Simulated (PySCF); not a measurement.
# Si2H4Cl (SMILES [SiH2][SiH2]Cl): UBP86/6-31G(d) (spherical functions)

Aim: the vertical ionisation energy of Si2H4Cl at UBP86/6-31G* (spherical functions), from 2 runs. Input form: a Python script.

Program for the calculation: PySCF 2.14.0.

### Step 1. The molecule

Si2H4Cl has 7 atoms, charge 0, and is taken as a doublet. SMILES: `[SiH2][SiH2]Cl`. The shape is that of a PBE0-D4/def2-TZVP optimisation. This is one conformer, not always the lowest.

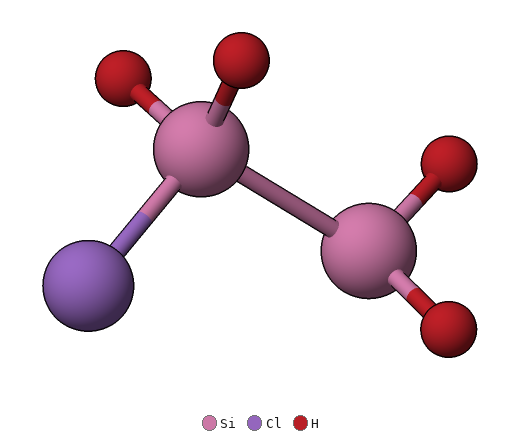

Viewed from a chosen angle; silicon pink, chlorine purple, hydrogen red.

### Step 2. A single-point energy at UBP86/6-31G(d) (spherical functions)

The input, input.xyz:

```xyz
7

Si    -1.304600     0.197100    -0.490100
Si     0.776300    -0.077600     0.507200
Cl     0.893700    -2.004700     1.231800
H     -1.568700    -0.750400    -1.605500
H     -1.580900     1.597700    -0.913100
H      0.925300     0.861100     1.647000
H      1.920200     0.108800    -0.423000
```

The input, input.py:

```python
# [SiH2][SiH2]Cl
from pyscf import gto, dft

system = gto.Mole()
system.atom = 'input.xyz'
system.max_memory = 1860
system.verbose = 3
system.spin = 1
system.basis = '6-31g*'
system.charge = 0
system.build()

mf = dft.UKS(system)
mf.xc = 'bp86'
mf.conv_tol = 1e-10
mf.grids.level = 6
mf.kernel()
if not mf.converged:
    mf = mf.newton().run(mf.mo_coeff, mf.mo_occ)

e_tot = mf.e_tot
print(f'total energy: {e_tot:.8f} hartree')
```

Launch:

```console
$ OMP_NUM_THREADS=1 python input.py
```

Standard output:

```text
converged SCF energy = -1041.61598789715  <S^2> = 0.75276775  2S+1 = 2.0027658
total energy: -1041.61598790 hartree
```

It took 28 s on 1 thread of Arm Neoverse V1, shared host; peak memory 0.37 GiB.

### Step 3. The singlet cation

The input, job.py:

```python
from pyscf import gto, dft

system = gto.M(
    atom=[
    ('Si', (-1.304600, 0.197100, -0.490100)),
    ('Si', (0.776300, -0.077600, 0.507200)),
    ('Cl', (0.893700, -2.004700, 1.231800)),
    ('H', (-1.568700, -0.750400, -1.605500)),
    ('H', (-1.580900, 1.597700, -0.913100)),
    ('H', (0.925300, 0.861100, 1.647000)),
    ('H', (1.920200, 0.108800, -0.423000)),
],
    charge=1,
    basis='6-31g*',
    verbose=3,
    max_memory=1860,
)

mf = dft.RKS(system, xc='bp86')
mf.grids.level = 6
mf.conv_tol = 1e-10
mf.kernel()
if not mf.converged:
    mf = mf.newton().run(mf.mo_coeff, mf.mo_occ)

etot = mf.e_tot
print('Final energy', etot)
```

Launch:

```console
$ OMP_NUM_THREADS=1 python job.py
```

Standard output:

```text
converged SCF energy = -1041.29976224527
Final energy -1041.299762245266
```

Run time: 18 s. Hardware: 1 thread of Arm Neoverse V1, shared host; peak memory 0.34 GiB.

### Step 4. Summary of results

At UBP86/6-31G* (spherical functions):

| quantity | value |
| --- | --- |
| doublet Si2H4Cl: total energy | -1041.61599 Eh |
| doublet Si2H4Cl: dipole moment | 1.64 D |
| doublet Si2H4Cl: HOMO energy (highest over α and β) | -5.49 eV |
| doublet Si2H4Cl: LUMO energy (lowest over α and β) | -3.87 eV |
| doublet Si2H4Cl: ⟨S²⟩ | 0.753 |
| singlet cation: total energy | -1041.29976 Eh |
| singlet cation: HOMO energy | -12.23 eV |
| singlet cation: LUMO energy | -11.50 eV |
| singlet cation: HOMO–LUMO gap | 0.73 eV |
| vertical ionisation energy (to the singlet cation) | 8.605 eV |

Removing an electron at fixed nuclei costs 8.60 eV (198 kcal/mol). Only the singlet of the ionised species was computed; a triplet could lie lower. Mulliken charges (doublet Si2H4Cl) run from -0.22 on Cl3 to +0.25 on Si2; they depend strongly on the basis. Mulliken charges (singlet cation) run from -0.10 on Cl3 to +0.53 on Si1; they depend strongly on the basis.
